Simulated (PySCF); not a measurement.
# Run report: C₃H₅ClO, excited-state calculation

The run: excited-state calculation of C₃H₅ClO, SMILES ClC1COC1. Method and program: TDA revPBE/MINI, vertical, gas phase, core orbitals frozen in the response (PySCF 2.14.0).

The geometry comes from this level: GFN2-xTB. It belongs to a series of runs on one base structure; here: revPBE/MINI; 25 states, TDA; grid level 1.

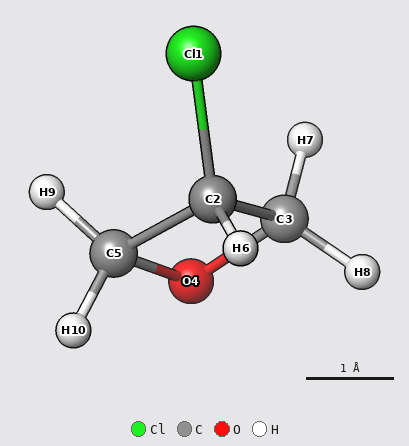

Fig. 1: The structure (ball-and-stick view, seen at a tilt; atoms are numbered from 1 in the order of the input).

**Input**
```
{"job": {"kind": "uv", "xc": "revPBE", "basis": "MINI", "nstates": 25, "ntriplets": 5, "tda": true, "grid": 1}, "charge": 0, "multiplicity": 1}
Cl    -1.181957     1.599993    -1.075746
C     -0.364142     0.632355     0.158506
C      1.073915     0.209770    -0.147354
O      0.732666    -1.164975     0.034964
C     -0.659359    -0.868708     0.153646
H     -0.508316     1.130818     1.115815
H      1.396933     0.414373    -1.171931
H      1.836640     0.545200     0.558644
H     -1.222659    -1.216433    -0.716999
H     -1.094838    -1.277738     1.067928
```

The first line tells a small driver script what to run in PySCF; the rest is the geometry in Å.

Launched with:
```bash
OMP_NUM_THREADS=1 python <driver script> task.json out
```

**What the program printed**
```
final grid: 39400 points
cycle   1  E = -648.7435572969  dE =  5.234e-01  |g| = 4.132e-01  |ddm| = 4.828e+00
cycle   2  E = -648.5636398629  dE =  1.799e-01  |g| = 8.859e-01  |ddm| = 2.353e+00
cycle   3  E = -648.8025104397  dE = -2.389e-01  |g| = 4.430e-02  |ddm| = 1.645e+00
cycle   4  E = -648.8029800737  dE = -4.696e-04  |g| = 3.408e-02  |ddm| = 1.883e-01
cycle   5  E = -648.8034497531  dE = -4.697e-04  |g| = 5.129e-03  |ddm| = 7.500e-02
cycle   6  E = -648.8034587137  dE = -8.961e-06  |g| = 1.505e-03  |ddm| = 1.258e-02
cycle   7  E = -648.8034594582  dE = -7.445e-07  |g| = 1.589e-04  |ddm| = 2.848e-03
cycle   8  E = -648.8034594695  dE = -1.127e-08  |g| = 1.969e-05  |ddm| = 3.956e-04
cycle   9  E = -648.8034594697  dE = -1.512e-10  |g| = 1.676e-06  |ddm| = 4.808e-05
converged SCF energy = -648.8034594697

Static polarisability (au): isotropic 27.977, principal 21.386 27.679 34.867

Singlet excitations
state   eV       nm        f      main configurations
  1   5.7602    215.2   0.00068   H->L 0.99
  2   7.1748    172.8   0.01049   H-1->L 0.97
  3   7.4492    166.4   0.00006   H-2->L 0.99
  4   7.4595    166.2   0.00013   H->L+1 0.97
  5   8.3240    148.9   0.03753   H-1->L+1 0.54, H-3->L 0.41
  6   8.3746    148.0   0.01990   H-3->L 0.52, H-1->L+1 0.39
  7   8.4950    145.9   0.00502   H-2->L+1 0.99
  8   8.9343    138.8   0.00002   H->L+2 0.99
  9   9.6682    128.2   0.00897   H-3->L+1 0.48, H->L+3 0.48
 10  10.0704    123.1   0.00119   H-1->L+2 0.99
 11  10.1152    122.6   0.00460   H->L+3 0.48, H-3->L+1 0.40
 12  10.4915    118.2   0.00010   H-4->L 0.98
 13  10.5652    117.4   0.00799   H-2->L+2 0.84, H-5->L 0.12
 14  10.6474    116.4   0.00001   H->L+4 0.98
 15  10.9211    113.5   0.02017   H-1->L+3 0.97
 16  11.0527    112.2   0.00253   H-2->L+3 0.99
 17  11.2654    110.1   0.00014   H-3->L+2 0.90
 18  11.4019    108.7   0.01423   H-6->L 0.91
 19  11.6716    106.2   0.00389   H-1->L+4 0.87
 20  11.7181    105.8   0.06206   H->L+5 0.28, H-2->L+4 0.26, H-5->L 0.23
 21  11.7314    105.7   0.10693   H->L+5 0.66, H-5->L+1 0.11
 22  11.8207    104.9   0.00000   H-4->L+1 0.98
 23  11.8901    104.3   0.03622   H-2->L+4 0.60, H-3->L+3 0.20
 24  11.9420    103.8   0.00226   H-5->L+1 0.53, H-3->L+3 0.43
 25  12.2180    101.5   0.01460   H->L+6 0.84, H->L+7 0.11

Triplet excitations (Tamm-Dancoff, eV): 5.4795 6.3772 6.5888 6.6242 7.5615
```

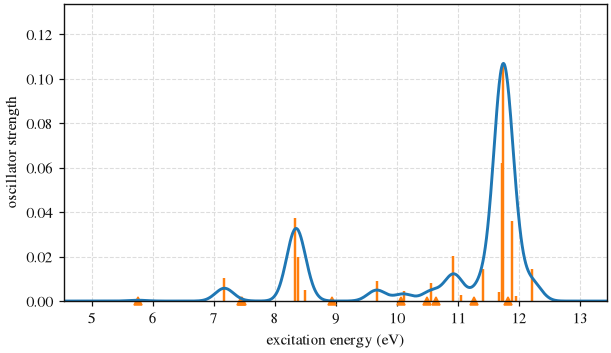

Fig. 2: Computed excitations as sticks (degenerate states added up, dark ones marked on the axis), with a Gaussian envelope of 0.35 eV full width at half maximum, scaled to the tallest. Of the 25 states the lowest lies at 5.76 eV (f = 0.001); the strongest line is at 11.73 eV, or 106 nm (f = 0.107).

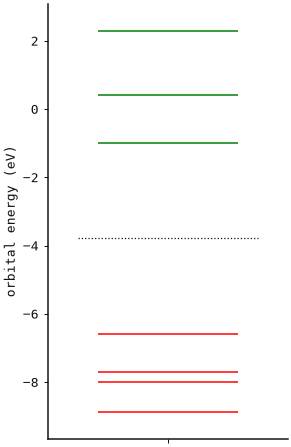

Fig. 3: Orbital energies near the frontier; the dotted line parts filled from empty levels, and levels within 0.02 eV of each other stand side by side. Highest filled −6.58 eV, lowest empty −0.99 eV, 5.59 eV apart.

**Results in brief**

| quantity | value |
| --- | --- |
| outcome | converged |
| total energy | −648.803459 hartree |
| HOMO | −6.58 eV |
| LUMO | −0.99 eV |
| dipole moment | 1.03 D |
| mean polarisability | 27.98 a.u. |
| lowest singlet excitation | 5.76 eV |
| hardware | 1 CPU thread, shared host |
| wall time | 3 s |
| peak memory | 0.23 GiB |

Settings chosen away from the usual ones: revPBE/MINI; 25 states, TDA; grid level 1.

Hardware: one thread of Arm Neoverse V1. The machine was shared with other jobs.
